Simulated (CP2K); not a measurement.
# Core excitations of 2-mercaptopyrimidine, part 3 of 3

Wanted: line positions and strengths at the C K edge of 2-mercaptopyrimidine.

CP2K 2026.2; core excitations of 2-mercaptopyrimidine by linear-response TDDFT with core-valence separation.

So far. Step 6 (GW2X on another functional, C K edge): Against PBEh(45%) in aug-cc-pVDZ, the leading lines move by +3.36 eV (C2, to 286.32), +4.29 eV (C4, to 285.79) and +4.40 eV (C5, to 285.97). The next line of C2 over the strength cut lies 3.70 eV higher, against 3.18. Step 7 (Another basis, C K edge): Against PBEh(45%) in aug-cc-pVDZ, the leading lines move by -0.23 eV (C2, to 282.73), -0.29 eV (C4, to 281.21) and -0.31 eV (C5, to 281.26); the strength of C2's goes from 0.0653 to 0.0684.

## 8. Full TDDFT, C K edge

Level of this step: core excitations by linear-response TDDFT with core-valence separation, all-electron GAPW, PBEh(45%) (CP2K).

Changed: the Tamm–Dancoff approximation dropped. The orbitals of the earlier run with this functional and basis are copied in, so most of the SCF is skipped.

File run.inp:

```
&GLOBAL
  PROJECT mol
  RUN_TYPE ENERGY
  PRINT_LEVEL LOW
  PREFERRED_DIAG_LIBRARY SCALAPACK
&END GLOBAL
&FORCE_EVAL
  &DFT
    BASIS_SET_FILE_NAME EMSL_BASIS_SETS
    POTENTIAL_FILE_NAME POTENTIAL
    AUTO_BASIS RI_XAS MEDIUM
    CHARGE 0
    &MGRID
      CUTOFF 300
      REL_CUTOFF 50
      NGRIDS 5
    &END MGRID
    &QS
      METHOD GAPW
    &END QS
    &POISSON
      PERIODIC NONE
      PSOLVER WAVELET
    &END POISSON
    &SCF
      SCF_GUESS RESTART
      EPS_SCF 1.0E-07
      MAX_SCF 60
    &END SCF
    &XC
      &XC_FUNCTIONAL
        &HYB_GGA_XC_PBEH
          _BETA 0.45
        &END HYB_GGA_XC_PBEH
      &END XC_FUNCTIONAL
      &HF
        FRACTION 0.45
        &MEMORY
          MAX_MEMORY 4800
        &END MEMORY
      &END HF
    &END XC
    &XAS_TDP
      &DONOR_STATES
        DEFINE_EXCITED BY_INDEX
        ATOM_LIST 2 4 5
        STATE_TYPES 1s 1s 1s
        N_SEARCH 11
        LOCALIZE
      &END DONOR_STATES
      TAMM_DANCOFF F
      N_EXCITED 30
      GRID C 150 200
      &KERNEL
        RI_REGION 3
        &XC_FUNCTIONAL
          &HYB_GGA_XC_PBEH
            _BETA 0.45
          &END HYB_GGA_XC_PBEH
        &END XC_FUNCTIONAL
        &EXACT_EXCHANGE
          FRACTION 0.45
        &END EXACT_EXCHANGE
      &END KERNEL
    &END XAS_TDP
    &LOCALIZE
    &END LOCALIZE
  &END DFT
  &SUBSYS
    &CELL
      ABC 14 14 14
      PERIODIC NONE
    &END CELL
    &TOPOLOGY
      &CENTER_COORDINATES
      &END CENTER_COORDINATES
    &END TOPOLOGY
    &COORD
      S     2.853385   -0.515882   -0.359146
      C     1.124741   -0.241313   -0.155383
      N     0.353799   -1.279592   -0.537815
      C    -0.967822   -1.096734   -0.396189
      C    -1.515751    0.083156    0.109891
      C    -0.611962    1.082713    0.473114
      N     0.717259    0.941991    0.350015
      H     3.192719    0.701739    0.119091
      H    -1.602956   -1.931774   -0.701747
      H    -2.589892    0.218061    0.217905
      H    -0.953518    2.037635    0.880263
    &END COORD
    &KIND S
      BASIS_SET aug-cc-pVDZ
      POTENTIAL ALL
    &END KIND
    &KIND C
      BASIS_SET aug-cc-pVDZ
      POTENTIAL ALL
    &END KIND
    &KIND N
      BASIS_SET aug-cc-pVDZ
      POTENTIAL ALL
    &END KIND
    &KIND H
      BASIS_SET aug-cc-pVDZ
      POTENTIAL ALL
    &END KIND
  &END SUBSYS
&END FORCE_EVAL
```

Started as:

```console
$ OMP_NUM_THREADS=2 cp2k.psmp -i run.inp -o run.out
```

Numbers of over 12 decimals in the logs are rounded to 6 here.

What it wrote:

```text
 [... SCF ...]
 Total energy:                                              -662.155728
 [...]
  # Start of calculations for donor state of type 1s for atom   4 of kind C
    The following localized MO(s) have been associated with the donor state(s)
    based on the overlap with the components of a minimal STO basis:
                                             Spin   MO index     overlap(sum)
                                                1          6          0.98737
[...]
Mulliken population analysis retricted to the associated MO(s) yields:
                                                  Spin  MO index     charge
                                                     1         4      0.999
    Calculations done:
    First singlet XAS excitation energy (eV):                282.962788
  !===========================================================================!
  !     End of TDDFPT driven X-rays absorption spectroscopy calculations      !
  !===========================================================================!
 ENERGY| Total FORCE_EVAL ( QS ) energy [hartree]           -662.155728
```

Run time: 36 s. Hardware: 2 threads of Arm Neoverse V2, shared host; peak memory 2.4 GiB.

Against PBEh(45%) in aug-cc-pVDZ, the leading lines stay where they were.

## 9. Another input, C K edge

In this try the input is made faulty on purpose, to show what that does.

File run.inp:

```
&GLOBAL
  PROJECT mol
  RUN_TYPE ENERGY
  PRINT_LEVEL LOW
  PREFERRED_DIAG_LIBRARY SCALAPACK
&END GLOBAL
&FORCE_EVAL
  &DFT
    BASIS_SET_FILE_NAME EMSL_BASIS_SETS
    POTENTIAL_FILE_NAME POTENTIAL
    AUTO_BASIS RI_XAS MEDIUM
    CHARGE 0
    &MGRID
      CUTOFF 300
      REL_CUTOFF 50
      NGRIDS 5
    &END MGRID
    &QS
      METHOD GAPW
    &END QS
    &POISSON
      PERIODIC NONE
      PSOLVER WAVELET
    &END POISSON
    &SCF
      SCF_GUESS RESTART
      EPS_SCF 1.0E-07
      MAX_SCF 60
    &END SCF
    &XC
      &XC_FUNCTIONAL
        &HYB_GGA_XC_PBEH
          _BETA 0.45
        &END HYB_GGA_XC_PBEH
      &END XC_FUNCTIONAL
      &HF
        FRACTION 0.45
        &MEMORY
          MAX_MEMORY 4800
        &END MEMORY
      &END HF
    &END XC
    &XAS_TDP
      &DONOR_STATES
        DEFINE_EXCITED BY_INDEX
        ATOM_LIST 2 4 5
        STATE_TYPES 1s 1s 1s
        N_SEARCH 11
        LOCALIZE
      &END DONOR_STATES
      TAMM_DANCOFF T
      N_EXCITED 30
      GRID C 150 200
      &KERNEL
        RI_REGION 3
        &XC_FUNCTIONAL
          &HYB_GGA_XC_PBEH
            _BETA 0.45
          &END HYB_GGA_XC_PBEH
        &END XC_FUNCTIONAL
      &END KERNEL
    &END XAS_TDP
    &LOCALIZE
    &END LOCALIZE
  &END DFT
  &SUBSYS
    &CELL
      ABC 14 14 14
      PERIODIC NONE
    &END CELL
    &TOPOLOGY
      &CENTER_COORDINATES
      &END CENTER_COORDINATES
    &END TOPOLOGY
    &COORD
      S     2.853385   -0.515882   -0.359146
      C     1.124741   -0.241313   -0.155383
      N     0.353799   -1.279592   -0.537815
      C    -0.967822   -1.096734   -0.396189
      C    -1.515751    0.083156    0.109891
      C    -0.611962    1.082713    0.473114
      N     0.717259    0.941991    0.350015
      H     3.192719    0.701739    0.119091
      H    -1.602956   -1.931774   -0.701747
      H    -2.589892    0.218061    0.217905
      H    -0.953518    2.037635    0.880263
    &END COORD
    &KIND S
      BASIS_SET aug-cc-pVDZ
      POTENTIAL ALL
    &END KIND
    &KIND C
      BASIS_SET aug-cc-pVDZ
      POTENTIAL ALL
    &END KIND
    &KIND N
      BASIS_SET aug-cc-pVDZ
      POTENTIAL ALL
    &END KIND
    &KIND H
      BASIS_SET aug-cc-pVDZ
      POTENTIAL ALL
    &END KIND
  &END SUBSYS
&END FORCE_EVAL
```

What it wrote:

```text
 [... SCF ...]
 Total energy:                                              -662.155728
 [...]
  # Start of calculations for donor state of type 1s for atom   4 of kind C
    The following localized MO(s) have been associated with the donor state(s)
    based on the overlap with the components of a minimal STO basis:
                                             Spin   MO index     overlap(sum)
                                                1          6          0.98737
[...]
Mulliken population analysis retricted to the associated MO(s) yields:
                                                  Spin  MO index     charge
                                                     1         4      0.999
    Calculations done:
    First singlet XAS excitation energy (eV):                288.299138
  !===========================================================================!
  !     End of TDDFPT driven X-rays absorption spectroscopy calculations      !
  !===========================================================================!
 ENERGY| Total FORCE_EVAL ( QS ) energy [hartree]           -662.155728
```

The job ended after 36 s (2 threads; peak memory 2.4 GiB; 62 s of CPU time).

The input has a fault: exact exchange is left out of the kernel though the ground state has it. Against PBEh(45%) in aug-cc-pVDZ, the leading lines move by +6.13 eV (C2, to 289.09), +5.70 eV (C4, to 287.20) and +4.92 eV (C5, to 286.49); the strength of C2's goes from 0.0653 to 0.0235, so the two may not be the same state. The next line of C2 over the strength cut lies 1.45 eV higher, against 3.18.

Exact exchange in the kernel carries most of the electron–hole attraction. Without it the lines fall back towards bare orbital-energy differences, higher up and mixed.

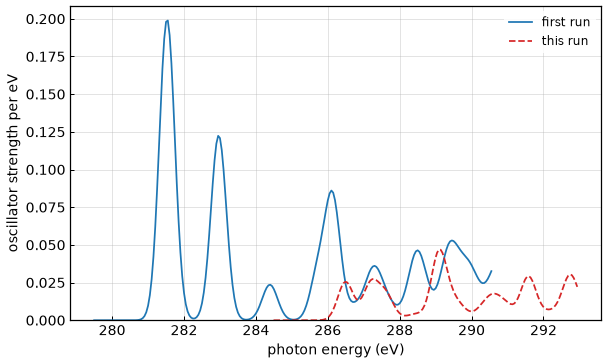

This run beside the first.

## 10. The C K edge level by level

| level | exact exchange (%) | C2 (eV) | C4 (eV) | C5 (eV) |
| --- | --- | --- | --- | --- |
| PBEh(45%) | 45 | 282.96 | 281.50 | 281.57 |
| PBEh(60%) | 60 | 286.74 | 285.36 | 285.69 |
| PBEh(45%) + GW2X | 45 | 287.90 | 287.33 | 287.26 |
| PBEh(60%) + GW2X | 60 | 286.32 | 285.79 | 285.97 |

Leading lines.

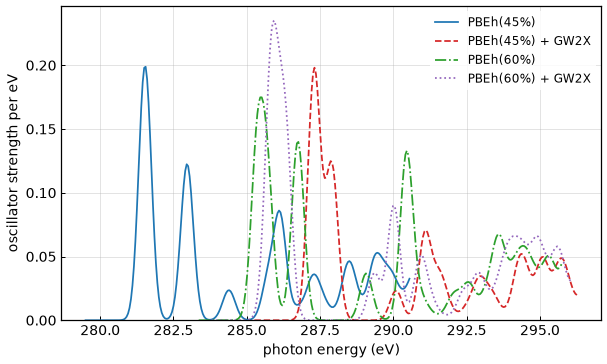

The spectrum at each level.

## 11. Summary of results

| Quantity | Value |
| --- | --- |
| C 1s ionisation energy, PBEh(45%) + GW2X | C2 294.05, C4 293.69 and C5 292.37 eV |
| C K edge, leading lines, PBEh(45%) + GW2X | C2 287.90 eV, C4 287.33 eV and C5 287.26 eV |

In words: With GW2X the ionisation energy of C2 follows the functional less (294.05 and 294.34 eV) than the term value does (6.15 and 8.02 eV). At the C K edge the leading line of C2 moves from 283.0 eV (PBEh(45%)) to 286.7 eV (PBEh(60%)); with GW2X it lies at 287.9 eV (PBEh(45%)) and 286.3 eV (PBEh(60%)). At PBEh(45%) + GW2X the leading lines run from C5 (bonded to 2 C and H) to C2 (bonded to 2 N and S) over 0.64 eV. Lines are vertical, at one geometry, with no vibrational structure. GW2X ionisation energies and lines can be off by 1 to 2 eV either way, and a good line position may hide errors that cancel. Atoms with the same bonds but other surroundings in this conformer are left out. These values hold no scalar relativity, about 0.1 eV for C 1s. Rydberg lines, and the discretised continuum above threshold, depend on the basis and the box.

[Banner, clock and machine lines of the logs are left out without a mark of their own.]

[Logs are printed without paths, hosts, clocks, repeated set-up lines and the standing remarks that a program may print on its own settings, such as how far it seeks lower states.]

[Hosts, paths, dates, database ids (printed as entryN), source tags and the programs' standing remarks are cut or masked in the printed files.]
